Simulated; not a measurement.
# linear Ta chain: one chain at several levels of theory

Aim: how far do the period, the moment and the conductance of the linear Ta chain depend on the functional, the datasets and spin-orbit coupling, and at what cost?

Calculated with an electronic-structure code; DFT PBE, plane waves, PAW; relaxation of a chain's period, in the first sound run; inputs show where later runs differ.

## (1) Starting point

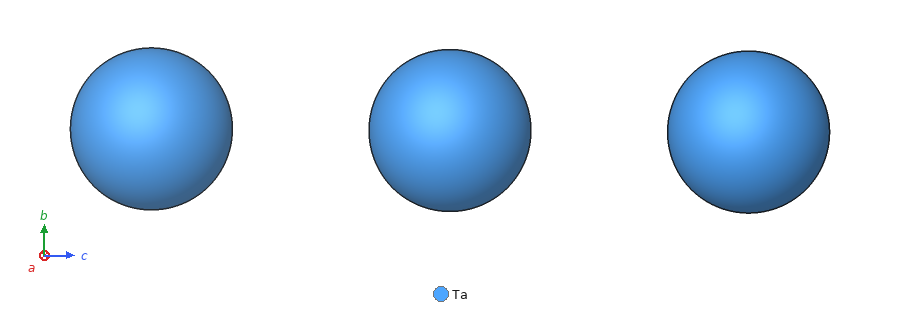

Start, viewed from the side, with the c axis across the page; tantalum blue. 1×1×2 cells are drawn. Some periodic images of atoms are drawn too.

The cell holds 1 atom: 1 Ta. Its edges and angles: a = 7.500 Å, b = 7.500 Å, c = 3.162 Å, α = 90.0°, β = 90.0°, γ = 90.0°. Vacuum lies along a and b. The structure's axis is c.

## (2) Relaxing the period, level PBE, cutoff 420 eV

Band widths follow the bond lengths, so the chain is relaxed first. The atoms and the third cell vector are free; the box across stays fixed as vacuum. Moments are seeded so that a magnetic state can form if it lies lower. A Fermi-Dirac smearing is set since the result may be a metal. The pressure printed is a third of the stress's trace over the whole box, vacuum included; only the stress along the axis is relaxed.

File input.yaml:

```yaml
crystal:
  lattice:
    - [7.5, 0.0, 0.0]
    - [0.0, 7.5, 0.0]
    - [0.0, 0.0, 3.162]
  atoms:
    - { symbol: Ta, position: [0.5, 0.5, 0.0], spin: 2.0 }
magnetization:
  spin_polarized: true
kpoints:
  mp_grid: { grid: [1, 1, 26] }
scf:
  occupations: { method: fermi_dirac, width: 0.05 }
hamiltonian:
  xc: pbe
relax:
  cell: { fix: [a, b, alpha, beta, gamma] }
  max_steps: 60
```

The run is started by

```
dft run input.yaml --threads 4 --pin off --max-ram 8192MiB --backend cpu --events-out ev --progress --plain --runs-dir out
```

Numbers of over 12 decimals in the logs are rounded to 6 here.

What it wrote:

```text
Engine: dft, aarch64-unknown-linux-gnu
Pseudopotentials: kind: paw
Pseudopotential: Ta, paw, valence charge 13, recommended cutoff 420 eV (normal), Ta.paw
Functional definition: PBE
  parameter kappa = 0.804
  parameter beta = 0.066725
  exchange = pbe_x(kappa = kappa, mu = beta*pi^2/3)
  correlation = pbe_c(beta = beta)
Crystal: 1 atoms, lattice volume = 177.862 Å³
Basis set: ecut = 420 eV, 3507 PW (Γ), exchange–correlation on 108×108×48 points (8 copies of the dense FFT grid, shifted against one another)
Bands: 12, of which v1, the nominal top of the filled ones, is band 7 counted from 1 (6 counted from 0)
Symmetry: 16 space group operations
Space group: P4/mmm (ITA 123), of the structure as read, at distance tolerance 5.6e-5 Å
Magnetic group: BNS 123.339 (UNI 999), of the structure as read, at distance tolerance 5.6e-5 Å
k-points: 14 of 26
Non-local potential: Ta, projectors of the file, l = 0: 3, l = 1: 2, l = 2: 2, l = 3: 1
PAW form: soft (Blöchl's): semilocal exchange-correlation on the pseudo side does not see the compensation charge
PAW one-centre angular grid: Ta, 590 points (default); XC on 64 Gauss nodes
Initial density: superposition of atomic densities (neutral atoms: chi_scale 0, normalization atom)
Starting moments: Σ|m| = 2 μB on 1 of 1 site
Initial wavefunctions: pseudopotential atomic-orbital guess
Functional: x = pbe(κ = 0.804, μ = 0.219515), c = pbe(β = 0.066725)
SCF iter   1: F=—  HF=-9925.760650 eV  |F-HF|=—  |Δ(HF+E_count)|=         —  Δρ=8.31e-3 (↑5.11e-3 ↓8.31e-3)  dr2=4.31e-1  dr2_m=2.22e-2  M=2.386 μB ∫|m|=2.386 μB  β_m=0.30  ethr=3.10e-3  ⟨swp⟩=5.4  Hψ=1782  notcnv=0
Mixer restart at iter 1: flushing history
preconditioner: auto → LDOS  [metal: Δε(μ)=0.030 eV  Ē_g=3.083 eV  σ=0.050 eV  W_gap=0.15  n_scr=12 (ndim 8)  ℏωp=6.2 eV  f_vac=0.576  D(μ)=5.28/eV (n_scr^D=38)]
spin=Collinear: LDOS preconditioning applied to the charge; magnetization (m = ρ↑ − ρ↓) channel mixes plain (no charge-response kernel on spin).
SCF iter   2: F=—  HF=-9925.756014 eV  |F-HF|=—  |Δ(HF+E_count)|=   4.64e-3  Δρ=6.27e-3 (↑3.86e-3 ↓6.27e-3)  dr2=2.18e-1  dr2_m=1.82e-2  M=2.487 μB ∫|m|=2.487 μB  β_m=0.62  ethr=3.10e-3  ⟨swp⟩=1.4  Hψ=581  notcnv=0
SCF iter   3: F=—  HF=-9925.908426 eV  |F-HF|=—  |Δ(HF+E_count)|=         —  Δρ=9.58e-3 (↑9.58e-3 ↓9.04e-3)  dr2=6.07e-2  dr2_m=1.17e-1  M=3.514 μB ∫|m|=3.514 μB  β_m=0.62  ethr=1.67e-3  ⟨swp⟩=2.2  Hψ=554  notcnv=0  defer=4
Mixer restart at iter 3: flushing history
SCF iter   4: F=—  HF=-9925.952567 eV  |F-HF|=—  |Δ(HF+E_count)|=   4.41e-2  Δρ=4.83e-3 (↑4.83e-3 ↓3.95e-3)  dr2=1.98e-2  dr2_m=2.70e-2  M=3.644 μB ∫|m|=3.644 μB  β_m=0.81  ethr=4.67e-4  ⟨swp⟩=2.5  Hψ=669  notcnv=0  defer=4
SCF iter   5: F=—  HF=-9925.982927 eV  |F-HF|=—  |Δ(HF+E_count)|=   3.04e-2  Δρ=9.15e-4 (↑9.15e-4 ↓6.07e-4)  dr2=9.32e-4  dr2_m=7.00e-4  M=3.692 μB ∫|m|=3.692 μB  β_m=0.80  ethr=1.52e-4  ⟨swp⟩=3.0  Hψ=660  notcnv=0  defer=4
SCF iter   6: F=—  HF=-9925.983820 eV  |F-HF|=—  |Δ(HF+E_count)|=   8.94e-4  Δρ=2.38e-4 (↑2.38e-4 ↓2.36e-4)  dr2=2.20e-4  dr2_m=6.44e-5  M=3.692 μB ∫|m|=3.692 μB  β_m=0.90  ethr=7.17e-6  ⟨swp⟩=2.7  Hψ=650  notcnv=0  defer=5
SCF iter   7: F=—  HF=-9925.984236 eV  |F-HF|=—  |Δ(HF+E_count)|=   4.16e-4  Δρ=8.75e-5 (↑8.75e-5 ↓5.55e-5)  dr2=2.09e-5  dr2_m=5.39e-6  M=3.692 μB ∫|m|=3.692 μB  β_m=0.91  ethr=1.70e-6  ⟨swp⟩=2.4  Hψ=533  notcnv=0  defer=6
SCF iter   8: F=—  HF=-9925.984266 eV  |F-HF|=—  |Δ(HF+E_count)|=   2.98e-5  Δρ=1.20e-5 (↑1.20e-5 ↓8.38e-6)  dr2=2.64e-7  dr2_m=1.27e-7  M=3.693 μB ∫|m|=3.693 μB  β_m=0.96  ethr=1.60e-7  ⟨swp⟩=2.3  Hψ=506  notcnv=0  defer=6
SCF iter   9: F=—  HF=-9925.984267 eV  |F-HF|=—  |Δ(HF+E_count)|=   1.03e-6  Δρ=1.83e-6 (↑1.71e-6 ↓1.83e-6)  dr2=4.28e-9  dr2_m=2.58e-9  M=3.693 μB ∫|m|=3.693 μB  β_m=0.98  ethr=2.03e-9  ⟨swp⟩=2.7  Hψ=573  notcnv=0  defer=6
SCF iter  10: F=-9925.984267 eV  HF=-9925.984267 eV  |F-HF|=1.03e-9  |Δ(HF+E_count)|=   5.91e-8  Δρ=7.54e-7 (↑7.54e-7 ↓4.14e-7)  dr2=3.87e-10  dr2_m=4.86e-10  M=3.693 μB ∫|m|=3.693 μB  ethr=3.29e-11  ⟨swp⟩=1.4  Hψ=1035  notcnv=0
SCF 1 converged in 10 iterations: F = -9925.984267 eV  dr2 = 3.87e-10
  greatest PAW one-centre occupation: 0.999 electrons in one spin orbital (limit 2), on the Ta atom at site 0 (counted from 0), in its partial waves of l = 0
relax step   1: F+E_penalty+E_count = -9925.98426687 eV  Δ(F+E_penalty+E_count) = +0.000e0 eV  max|allowed force component| = 0.000e0 eV/Å  Δτ_max = 0.0000 Å  P = -1.387 GPa  Ω = 177.862 Å³  fix = [a, b, alpha, beta, gamma]  reactions: a -0.205, b -0.205 GPa  (10 SCF iters, dr2 threshold 1.00e-7 eV, accepted)
Crystal: 1 atoms, lattice volume = 169.192 Å³
Basis set: ecut = 420 eV, 3315 PW (Γ), exchange–correlation on 108×108×48 points (8 copies of the dense FFT grid, shifted against one another)
Initial density: handed on by an earlier stage of this run
Starting moments: Σ|m| = 2 μB on 1 of 1 site; this step starts from the density that it was given
Initial wavefunctions: those handed on with the density
iter 1 solved again at ethr=1.15e-4 eV; its pass at ethr=3.10e-3 eV (dr2=1.50e-2 eV) is discarded
SCF iter   1: F=—  HF=-9926.164573 eV  |F-HF|=—  |Δ(HF+E_count)|=         —  Δρ=2.66e-3 (↑2.66e-3 ↓2.30e-3)  dr2=1.53e-2  dr2_m=7.14e-3  M=3.522 μB ∫|m|=3.522 μB  β_m=0.30  ethr=1.15e-4  ⟨swp⟩=1.0  Hψ=2445  notcnv=0
preconditioner: auto → LDOS  [metal: Δε(μ)=0.059 eV  Ē_g=3.639 eV  σ=0.050 eV  W_gap=0.27  n_scr=12 (ndim 8)  ℏωp=6.4 eV  f_vac=0.590  D(μ)=3.54/eV (n_scr^D=20)]
spin=Collinear: LDOS preconditioning applied to the charge; magnetization (m = ρ↑ − ρ↓) channel mixes plain (no charge-response kernel on spin).
SCF iter   2: F=—  HF=-9926.162776 eV  |F-HF|=—  |Δ(HF+E_count)|=   1.80e-3  Δρ=1.68e-3 (↑1.68e-3 ↓1.28e-3)  dr2=5.73e-3  dr2_m=2.60e-3  M=3.555 μB ∫|m|=3.555 μB  β_m=0.51  ethr=1.15e-4  ⟨swp⟩=1.5  Hψ=423  notcnv=0
SCF iter   3: F=—  HF=-9926.162562 eV  |F-HF|=—  |Δ(HF+E_count)|=   2.14e-4  Δρ=4.55e-4 (↑4.55e-4 ↓3.85e-4)  dr2=2.51e-4  dr2_m=1.65e-4  M=3.617 μB ∫|m|=3.617 μB  β_m=0.76  ethr=4.41e-5  ⟨swp⟩=2.1  Hψ=507  notcnv=0
SCF iter   4: F=—  HF=-9926.163900 eV  |F-HF|=—  |Δ(HF+E_count)|=   1.34e-3  Δρ=1.52e-4 (↑1.52e-4 ↓1.42e-4)  dr2=2.28e-5  dr2_m=2.63e-5  M=3.641 μB ∫|m|=3.641 μB  β_m=0.88  ethr=1.93e-6  ⟨swp⟩=2.1  Hψ=595  notcnv=0
SCF iter   5: F=—  HF=-9926.163968 eV  |F-HF|=—  |Δ(HF+E_count)|=   6.84e-5  Δρ=3.66e-5 (↑3.66e-5 ↓2.82e-5)  dr2=4.30e-6  dr2_m=7.19e-7  M=3.649 μB ∫|m|=3.649 μB  β_m=0.91  ethr=1.75e-7  ⟨swp⟩=2.5  Hψ=543  notcnv=0
[...]
SCF iter   8: F=—  HF=-9926.426593 eV  |F-HF|=—  |Δ(HF+E_count)|=   5.89e-6  Δρ=1.36e-5 (↑1.12e-5 ↓1.36e-5)  dr2=2.52e-7  dr2_m=1.78e-7  M=2.075 μB ∫|m|=2.075 μB  β_m=0.99  ethr=3.40e-8  ⟨swp⟩=2.0  Hψ=592  notcnv=0  defer=1
iter 9 did not close the SCF: its close was put off for a magnetic moment that had not settled (scf_convergence_deferred on its scf_iter line)
SCF iter   9: F=-9926.426594 eV  HF=-9926.426594 eV  |F-HF|=2.60e-10  |Δ(HF+E_count)|=   4.80e-7  Δρ=2.44e-6 (↑1.53e-6 ↓2.44e-6)  dr2=1.10e-8  dr2_m=2.94e-9  M=2.077 μB ∫|m|=2.077 μB  β_m=1.00  ethr=7.69e-10  ⟨swp⟩=3.0  Hψ=1253  notcnv=0
SCF iter  10: F=-9926.426594 eV  HF=-9926.426594 eV  |F-HF|=1.45e-9  |Δ(HF+E_count)|=   1.47e-8  Δρ=7.82e-7 (↑7.82e-7 ↓3.37e-7)  dr2=9.31e-10  dr2_m=3.09e-10  M=2.077 μB ∫|m|=2.077 μB  ethr=8.44e-11  ⟨swp⟩=1.9  Hψ=1086  notcnv=0
SCF 3 converged in 10 iterations: F = -9926.426594 eV  dr2 = 9.31e-10
relax step   3: F+E_penalty+E_count = -9926.42659354 eV  Δ(F+E_penalty+E_count) = -2.626e-1 eV  max|allowed force component| = 0.000e0 eV/Å  Δτ_max = 0.0000 Å  P = -2.116 GPa  Ω = 160.521 Å³  energy of the carried Pulay correction = +5.181e-4 eV  fix = [a, b, alpha, beta, gamma]  reactions: a -0.232, b -0.232 GPa  (10 SCF iters, dr2 threshold 1.00e-7 eV, accepted)
[...]
relax step   4: F+E_penalty+E_count = -9926.77628221 eV  Δ(F+E_penalty+E_count) = -3.497e-1 eV  max|allowed force component| = 0.000e0 eV/Å  Δτ_max = 0.0000 Å  P = -2.212 GPa  Ω = 151.850 Å³  energy of the carried Pulay correction = +7.978e-4 eV  fix = [a, b, alpha, beta, gamma]  reactions: a -0.275, b -0.275 GPa  (8 SCF iters, dr2 threshold 1.00e-7 eV, accepted)
[...]
relax step   5: F+E_penalty+E_count = -9927.05178889 eV  Δ(F+E_penalty+E_count) = -2.755e-1 eV  max|allowed force component| = 0.000e0 eV/Å  Δτ_max = 0.0000 Å  P = -1.420 GPa  Ω = 143.179 Å³  energy of the carried Pulay correction = +1.093e-3 eV  fix = [a, b, alpha, beta, gamma]  reactions: a -0.286, b -0.286 GPa  (9 SCF iters, dr2 threshold 1.00e-7 eV, accepted)
[...]
relax step   6: F+E_penalty+E_count = -9927.12878056 eV  Δ(F+E_penalty+E_count) = -7.699e-2 eV  max|allowed force component| = 0.000e0 eV/Å  Δτ_max = 0.0000 Å  P = +0.254 GPa  Ω = 134.509 Å³  energy of the carried Pulay correction = +1.404e-3 eV  fix = [a, b, alpha, beta, gamma]  reactions: a -0.289, b -0.289 GPa  (7 SCF iters, dr2 threshold 1.00e-7 eV, accepted)
[...]
relax step   7: F+E_penalty+E_count = -9927.13658422 eV  Δ(F+E_penalty+E_count) = -7.804e-3 eV  max|allowed force component| = 0.000e0 eV/Å  Δτ_max = 0.0000 Å  P = -0.175 GPa  Ω = 136.329 Å³  energy of the carried Pulay correction = +1.337e-3 eV  fix = [a, b, alpha, beta, gamma]  reactions: a -0.287, b -0.287 GPa  (7 SCF iters, dr2 threshold 1.00e-7 eV, accepted)
Basis set: ecut = 420 eV, 2633 PW (Γ), exchange–correlation on 108×108×36 points (8 copies of the dense FFT grid, shifted against one another)
Initial wavefunctions: pseudopotential atomic-orbital guess (no wavefunctions were taken with the density)
iter 1 solved again at ethr=1.01e-7 eV; its pass at ethr=3.10e-3 eV (dr2=1.31e-5 eV) is discarded
SCF iter   1: F=—  HF=-9927.136186 eV  |F-HF|=—  |Δ(HF+E_count)|=         —  Δρ=2.38e-5 (↑2.38e-5 ↓2.05e-5)  dr2=2.77e-7  dr2_m=1.56e-8  M=1.141 μB ∫|m|=1.141 μB  β_m=0.65  ethr=1.01e-7  ⟨swp⟩=3.8  Hψ=3063  notcnv=0
preconditioner: auto → none  [insulator: Δε(μ)=0.145 eV  Ē_g=4.506 eV  σ=0.050 eV  W_gap=0.55  n_scr=12 (ndim 8)  ℏωp=7.1 eV  f_vac=0.590  D(μ)=1.81/eV (n_scr^D=8)  ε∞_Penn≈3.5]
SCF iter   2: F=—  HF=-9927.136186 eV  |F-HF|=—  |Δ(HF+E_count)|=   4.21e-8  Δρ=8.28e-6 (↑8.28e-6 ↓7.07e-6)  dr2=3.10e-8  dr2_m=2.07e-9  M=1.141 μB ∫|m|=1.141 μB  β_m=0.63  ethr=2.13e-9  ⟨swp⟩=2.9  Hψ=515  notcnv=0
SCF iter   3: F=—  HF=-9927.136186 eV  |F-HF|=—  |Δ(HF+E_count)|=   1.30e-7  Δρ=6.53e-7 (↑6.53e-7 ↓5.50e-7)  dr2=2.94e-10  dr2_m=2.29e-11  M=1.141 μB ∫|m|=1.141 μB  β_m=0.62  ethr=2.39e-10  ⟨swp⟩=2.2  Hψ=468  notcnv=0
SCF iter   4: F=—  HF=-9927.136186 eV  |F-HF|=—  |Δ(HF+E_count)|=  2.46e-10  Δρ=1.74e-7 (↑1.74e-7 ↓1.50e-7)  dr2=4.14e-11  dr2_m=5.58e-12  M=1.141 μB ∫|m|=1.141 μB  β_m=0.74  ethr=2.26e-12  ⟨swp⟩=2.2  Hψ=506  notcnv=0
SCF iter   5: F=—  HF=-9927.136186 eV  |F-HF|=—  |Δ(HF+E_count)|=  2.51e-10  Δρ=4.82e-8 (↑4.82e-8 ↓2.95e-8)  dr2=2.08e-12  dr2_m=1.35e-12  M=1.141 μB ∫|m|=1.141 μB  β_m=0.82  ethr=1.00e-12  ⟨swp⟩=2.2  Hψ=428  notcnv=0
SCF iter   6: F=-9927.136186 eV  HF=-9927.136186 eV  |F-HF|=7.28e-12  |Δ(HF+E_count)|=  3.82e-11  Δρ=3.15e-8 (↑3.15e-8 ↓1.33e-8)  dr2=3.02e-12  dr2_m=4.21e-13  M=1.141 μB ∫|m|=1.141 μB  ethr=1.00e-12  ⟨swp⟩=4.1  Hψ=1240  notcnv=0
SCF 8 converged in 6 iterations: F = -9927.136186 eV  dr2 = 3.02e-12
relax step   8: F+E_penalty+E_count = -9927.13618612 eV  Δ(F+E_penalty+E_count) = +3.981e-4 eV  max|allowed force component| = 0.000e0 eV/Å  Δτ_max = 0.0000 Å  P = -0.178 GPa  Ω = 136.329 Å³  fix = [a, b, alpha, beta, gamma]  reactions: a -0.289, b -0.289 GPa  stress off target by 4.25e-2 GPa on what of the cell is left free  SCF on the basis re-selected at this cell (its energy is not comparable with the rows above)  (6 SCF iters)
basis re-selected at this cell: Δ(F+E_penalty+E_count) = +3.981e-4 eV, ΔP = -0.003 GPa vs the last step (what re-selecting the basis moved, of the pressure what is left beyond the Pulay correction that the steps carried, after the strain that the cell walked since its last selection, with what the two solves' SCF thresholds leave and, on support functions, any second-order correction that the steps lacked; it is no measure of the basis error at this ecutwfc). The dense FFT grid was sized anew with the basis: this SCF ran on 54×54×18 points, the steps before it on 54×54×24, so part of this shift can come from that change (see relax.cell in the input reference). [rest of the remark cut]
SCF converged after 6 iterations
Magnetization: 1.1412 μB (7.0706 up, 5.9294 down)
Absolute magnetization: 1.1413 μB (∫|ρ↑−ρ↓|, with the PAW one-centre terms)
Spin contamination: 0.0019 ħ² per cell (⟨S²⟩ above its minimum at these occupations)
Per-site moments (μB) at R_I (Å): [(0.487218, 0.999746)]
Free energy (F): -9927.136186 eV
Harris-Foulkes:  -9927.136186 eV  (|F-HF|=7.28e-12)
Internal energy: -9927.120313 eV  (E = F + TS)
E sigma→0 (E₀):  -9927.128250 eV
Entropy (-TS):   -0.015873 eV (-15.873 meV/atom)
Fermi energy:    -0.842350 eV
--- Per-component energies (eV) ---
  E_band       = -361.044198
  E_kinetic    = 363.417724
  E_local      = -2366.705871  (includes V_loc(G=0)·N_el)
  E_nonlocal   = 17.154312
  E_hartree    = 968.063960
  E_xc         = -214.317450
  E_vxc        = -198.446754  (∫ρ·V_xc dr)
  E_paw        = -8396.692600  (= ΣΔE_a)
  E_vpaw       = -112.591781  (= ΣTr[D̂ρ^β])
  E_aug_tail   = 0.000158  (compensation charges beyond the density's cutoff)
  E_ewald      = -298.040546
  E_smearing   = -0.015873  (= −TS)
  E_closure    = -0.000000  (closes the sum)
  Σ components = -9927.136186   (vs F -9927.136186, Δ=0.00e0)
--- Forces (eV/Å), atoms counted from 1 ---
  atom   1  Ta     0.00000000     0.00000000     0.00000000
  max |Σ_I F_I| component: 1.01e-28 eV/Å
--- Stress (GPa, compression-positive) ---
       -0.288971       0.000000       0.000000
        0.000000      -0.288971       0.000000
        0.000000       0.000000       0.042456
  P = ⅓ Tr σ = -0.1785 GPa (-1.785 kbar)
--- Relaxed structure (7 steps of the walk, 7 accepted, 1 SCFs on fresh bases) ---
  F+E_penalty+E_count = -9927.13618612 eV   max|allowed force component| = 0.000e0 eV/Å   (the final SCF, on the basis selected at the relaxed cell)
  cell:  # Å, volume = 136.3290 Å³
    - [7.5, 0.0, 0.0]
    - [0.0, 7.5, 0.0]
    - [0.0, 0.0, 2.423627]
  atoms:
    - { symbol: Ta, position: [0.5, 0.5, 0.0] }
```

It took 9 s on 4 threads of Arm Neoverse V2, shared host; peak memory 0.42 GiB.

Relaxation path:

```csv
step,energy less that of the first step (eV),largest force component (eV/Å),pressure (GPa),volume (Å³)
1,0.0000,0.0000,-1.39,177.86
2,-0.1797,0.0000,-1.09,169.19
3,-0.4423,0.0000,-2.12,160.52
4,-0.7920,0.0000,-2.21,151.85
5,-1.0675,0.0000,-1.42,143.18
6,-1.1445,0.0000,0.25,134.51
7,-1.1523,0.0000,-0.18,136.33
8*,-1.1519,0.0000,-0.18,136.33
```

Relaxation steps marked * repeat the geometry before them on a plane-wave basis chosen anew for their cell, so energy and pressure can jump there.

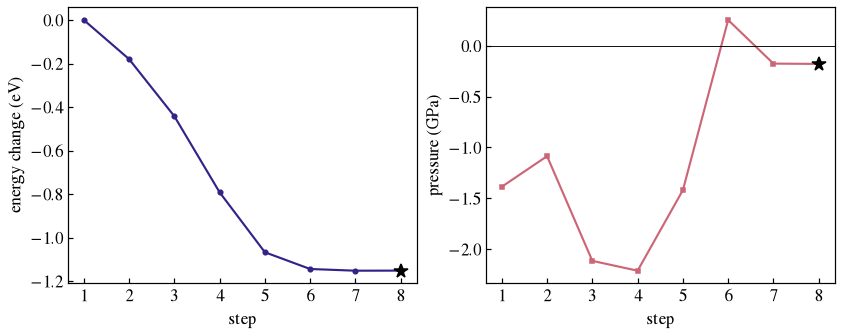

Energy and pressure along the relaxation. Stars mark steps on a basis chosen anew.

```csv
cell as run,before,after,change
c (Å),3.162,2.424,-23.4 %
```

The relaxed structure:

```
Ta
1.0
     7.50000    0.00000    0.00000
     0.00000    7.50000    0.00000
     0.00000    0.00000    2.42363
Ta
1
Direct
  0.50000 0.50000 0.00000
```

Numbers from this step:

```
energy at zero smearing    : -9927.1282 eV
total moment               : 1.141 μB
absolute moment            : 1.141 μB
cell length along the wire : 2.424 Å
```

Site moment by atom:

```csv
atom,site moment (μB)
Ta1,0.487
```

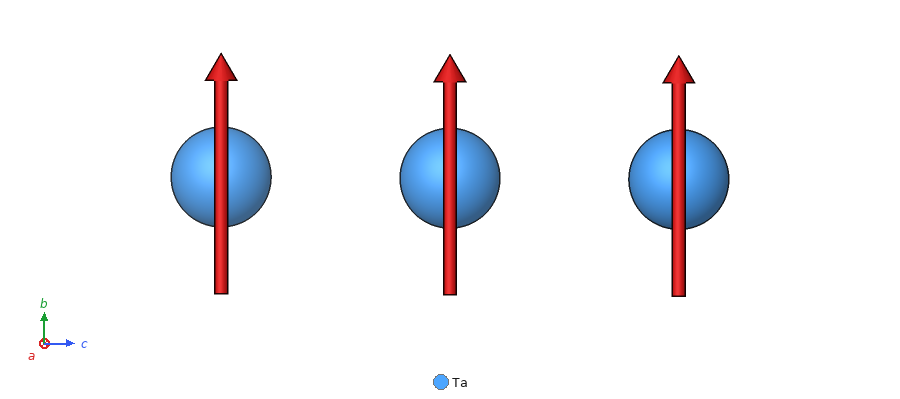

Site moment as arrows, the longest 0.487 μB. Up and down stand for the sign. Arrows give size and sign along the axis of quantisation, drawn up and down the page. 1×1×2 cells are drawn. Some periodic images of atoms are drawn too.

The cell's length comes to 2.424 Å with an absolute moment of 1.14 μB a cell. That is -23 % against the start, more than a small adjustment.

(Continued in part 2 of 4.)

[Logs are printed without paths, hosts, clocks, repeated set-up lines and the standing remarks that a program may print on its own settings, such as how far it seeks lower states.]

[Hosts, paths, dates, database ids (printed as entryN), source tags and the programs' standing remarks are cut or masked in the printed files.]
